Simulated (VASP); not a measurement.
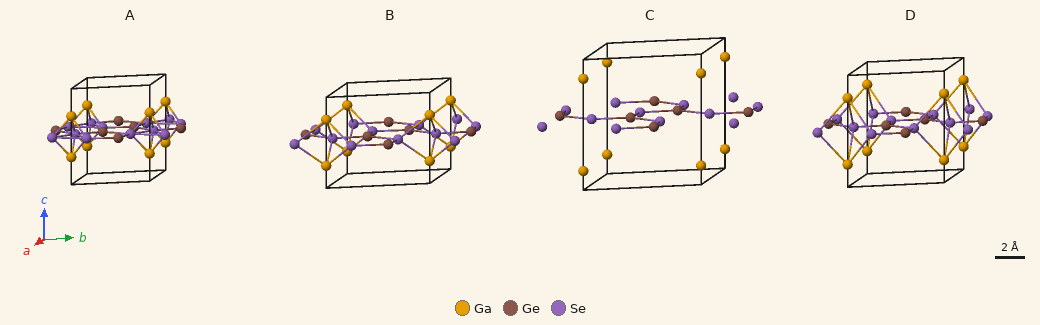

4 geometries from one relaxation of crystalline Ga2Ge2Se3 (a generated structure, set up in P-62m), in shuffled order. The picture is a ball-and-stick view of the cell of the calculation, seen slightly off an axis.

The run lets cell and atoms move.

All numbers below come from Kohn-Sham DFT of a periodic cell, PBE, VASP PAW PBE potentials, recommended (VASP). Settings: plane-wave cutoff 520 eV; k-point mesh 3 × 3 × 2; occupations gaussian; smearing width 0.15 eV; no spin polarisation.

**Put them in the order of the run, from the start to the converged end.**

A, C, D, B. They are steps 0, 1, 3, 17, at +20.256 eV per cell of the calculation, +6.218 eV per cell of the calculation, +1.901 eV per cell of the calculation relative to the last. The energy falls by 20.256 eV per cell of the calculation in 17 geometry steps. The largest force component goes from 20 to 0.078 eV/Å. Pressure: 54.69 GPa at the start and −0.24 GPa at the end. The largest moves relative to the cell, 0.46 Å, are those of Se atoms. By element the largest moves are Se 0.46 Å, Ga 0.26 Å. Ge stays in place. The volume changes by +65.2 %, with a = b 5.764 → 7.612 Å (+32.1 %), c 6.733 → 6.375 Å (−5.3 %). Among the contacts that change: Se–Se 2.442 → 4.028 Å, Ga–Se 2.013 → 2.834 Å, Ge–Se 2.222 → 2.650 Å. Bond angles that change, for instance: Ga–Se–Ga 91.1° → 69.7°, Se–Ga–Se 74.7° → 90.6°, Ge–Se–Ge 97.0° → 112.1°. The space group stays P-62m (No. 189). The volume changes by over a tenth within one run on a fixed set of plane waves, so the end point should be relaxed again from the new cell. It ran on 1 thread of Intel(R) Xeon(R) 6975P-C (Granite Rapids), with other jobs on the host.

Limits of the set-up: without a dispersion correction the spacing of layers or molecules that only dispersion holds together is unreliable.

Timing: the PBE cell relaxation behind this (7 atoms in its input) took 5.2 min of wall time on one MPI rank of Intel Xeon 6975P-C (Granite Rapids). The command was `mpirun -np 1 vasp_std > vasp.out`. The machine was shared, so the time is rough.
